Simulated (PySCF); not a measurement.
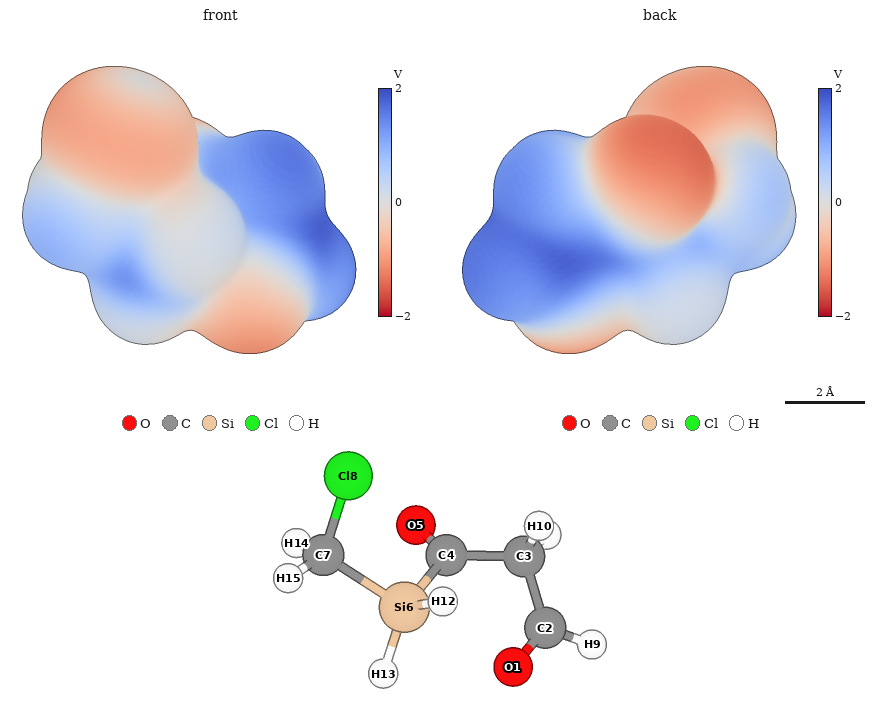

The picture shows: C₄H₇ClO₂Si. The molecular electrostatic potential painted on the density surface at 0.002 e/bohr³, seen from the front and from behind; the colour scale runs from red (negative) to blue (positive). The bare structure is drawn below in the same view.

Geometry: GFN2-xTB.

Theory: PBE0/pcSseg-1, SCF density, gas phase, non-relativistic in PySCF.

Input

```
{"job": {"kind": "nmr", "xc": "PBE0", "basis": "pcSseg-1"}, "charge": 0, "multiplicity": 1}
O     -1.559796     1.599198    -0.367587
C     -2.258739     0.666942    -0.055405
C     -1.717831    -0.611943     0.465274
C     -0.364359    -0.843998    -0.211349
O     -0.080311    -1.913797    -0.676721
Si     0.771845     0.717214    -0.282449
C      2.501471    -0.108866    -0.183913
Cl     2.669775    -0.795547     1.456027
H     -3.352612     0.722209    -0.182515
H     -1.493943    -0.495943     1.528341
H     -2.407724    -1.446530     0.333661
H      0.651861     1.509388     0.935869
H      0.681779     1.359795    -1.588470
H      2.628126    -0.936080    -0.877503
H      3.326043     0.585946    -0.315173
```

Run with:

```sh
OMP_NUM_THREADS=1 python probes_run.py task.json out
```

> Describe the electrostatic potential map.

The most negative region (about −1.4 V) lies over O5, the most positive (about +1.8 V) over the π face of C2. O5 is a likely acceptor of a hydrogen bond.

Time and hardware: the PBE0/pcSseg-1 NMR shielding run behind this (15 atoms in its input) took 55 s of wall time on one thread of Arm Neoverse V1, with a peak memory of 0.97 GiB. The host was shared with other jobs.
